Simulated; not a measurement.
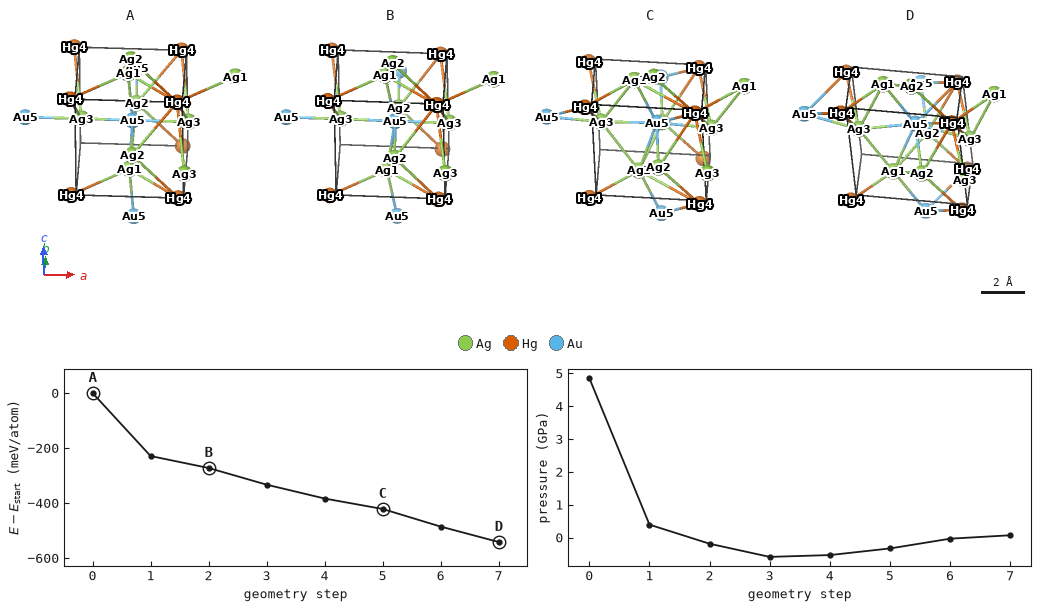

Frames of a relaxation of a crystal of Ag$_{3}$HgAu (built on the cubic perovskite type) (coarse preliminary run), marked on the history of the run. A ball-and-stick model of the cell of the calculation, reduced to other axes, seen from a free direction. Lengths and directions refer to the drawn axes.

Theory: DFT PBE, scalar-relativistic, plane waves, PAW. (plane-wave cutoff 420 eV; k-point mesh 6 × 6 × 6; occupations gaussian; smearing width 0.1 eV; no spin polarisation; cell and atoms relaxed; force threshold 0.015 eV/Å; at most 120 steps)

> Describe the path.

The run was cut off at its time limit before the relaxation converged, so the last structure is only a point on the way. Over 7 geometry steps the energy falls by 541 meV per atom. Largest force component: 6.4 eV/Å at the start, 0.54 eV/Å at the end. Pressure: 4.86 GPa at the start and 0.07 GPa at the end. The largest move relative to the cell is that of Ag1, 0.94 Å along [−2 0 1]. By element the largest moves are Ag 0.94 Å, Au 0.65 Å, Hg 0.30 Å. The drawn cell changes as follows: a 5.103 → 5.298 Å (+3.8 %), b 5.196 → 4.480 Å (−13.8 %), c 5.224 → 4.891 Å (−6.4 %), α 91.1° → 96.5°, β 90.6° → 100.0°, γ 91.2° → 88.9°; the volume changes by −17.9 %. Near-neighbour distances that change, for instance: Hg4–Au5 4.196 → 3.107 Å, Hg4–Au5 (another image) 4.194 → 3.168 Å, Ag1–Ag2 3.630 → 2.875 Å, Ag1–Hg4 3.504 → 2.778 Å. New bonds form, among them: Ag1–Ag2 (3.63 → 2.87 Å), Ag1–Ag3 (3.44 → 2.86 Å), Ag1–Ag3 (3.47 → 2.79 Å). Among the angles between lasting bonds that change: Ag2–Au5–Ag2 166.7° → 108.1°, Au5–Ag2–Au5 166.7° → 108.1°, Ag2–Ag1–Au5 127.8° → 82.4°. The space group stays P1 (No. 1). The run took 15 min on 1 thread of Arm Neoverse V2, on a shared host, peak memory 0.82 GiB. From step 0 to 2: Ag2 moves most (0.30 Å), volume −1.1 %, energy −272 meV per atom. From step 2 to 5: Ag1 moves most (0.44 Å), volume −8.5 %, energy −149 meV per atom. From step 5 to 7: Ag1 moves most (0.33 Å), volume −9.3 %, energy −120 meV per atom.

```
step  E − E(0), meV/atom  largest force component, eV/Å  pressure, GPa  volume, Å³/atom
   0                0.00                         6.3996           4.86           27.687
   1             -228.95                         0.3530           0.39           27.673
   2             -272.40                         0.5091          -0.19           27.375
   3             -333.06                         0.5171          -0.59           26.605
   4             -383.40                         0.5504          -0.53           25.747
   5             -421.39                         0.5624          -0.33           25.039
   6             -485.40                         0.5624          -0.03           23.852
   7             -541.39                         0.5370           0.07           22.722
```
